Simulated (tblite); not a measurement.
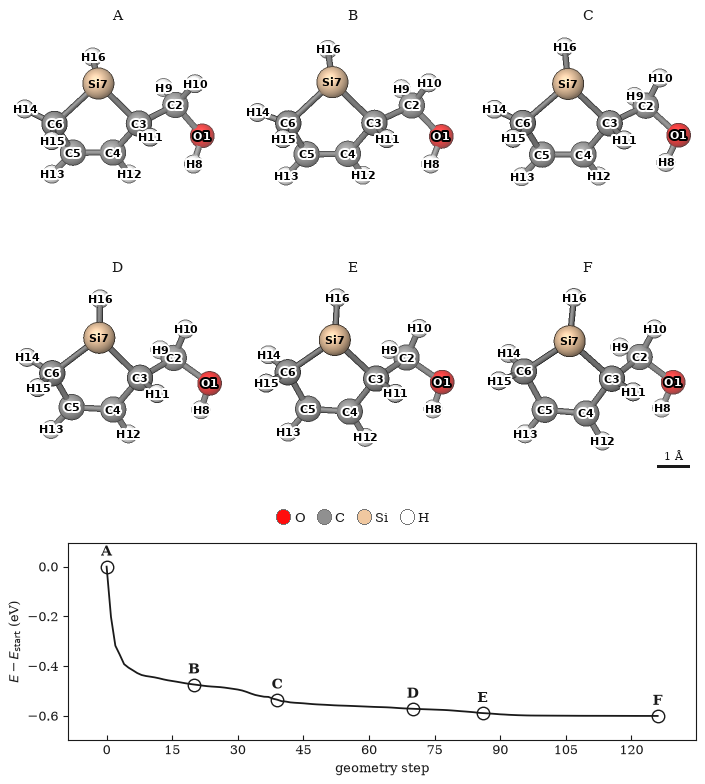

Frames of a relaxation of C5H9OSi (multiplicity 2), marked on the history of the run. A ball-and-stick model, seen at a tilt.

These are results of GFN2-xTB geometry optimisation, gas phase in tblite 0.8.0, not measurements. 

> Describe the path.

After 126 geometry steps the energy has fallen by 0.600 eV. The largest move after the best rigid fit is that of H16, 1.24 Å. By element the largest moves are H 1.24 Å, C 0.44 Å, Si 0.42 Å, O 0.19 Å. Some distances before and after: C4–H12 1.140 → 1.083 Å, C3–Si7 1.864 → 1.918 Å, C3–C4 1.458 → 1.502 Å, C4–C5 1.280 → 1.323 Å. Among the angles between lasting bonds that change: C6–Si7–H16 105.0° → 114.3°, Si7–C3–H11 106.1° → 114.9°, C3–Si7–H16 105.8° → 114.2°. Among other motions, torsion angles change about O1–C2 by about 60°. From step 0 to 20: H16 moves most (0.30 Å), energy −0.474 eV. From step 20 to 39: H atoms move most (0.29 Å), energy −0.061 eV. From step 39 to 70: H8 moves most (0.36 Å), energy −0.037 eV. From step 70 to 86: H14 moves most (0.35 Å), energy −0.017 eV. From step 86 to 126: H12 moves most (0.27 Å), energy −0.011 eV.

```csv
step,"E − E(0), eV"
0,0.0000
1,-0.2020
2,-0.3178
3,-0.3538
4,-0.3920
5,-0.4059
6,-0.4167
7,-0.4278
8,-0.4357
9,-0.4397
10,-0.4424
16,-0.4626
22,-0.4785
28,-0.4889
34,-0.5160
41,-0.5425
47,-0.5525
53,-0.5582
59,-0.5623
65,-0.5664
71,-0.5721
77,-0.5761
83,-0.5838
89,-0.5923
95,-0.5977
102,-0.5991
108,-0.5996
114,-0.5998
120,-0.6001
126,-0.6002
```

Run time: the GFN2-xTB geometry optimisation behind this (16 atoms in its input) needed 0.7 s (wall time) on one thread of Arm Neoverse V2, with a peak memory of 0.18 GiB. The host was shared with other jobs, which can slow a run.
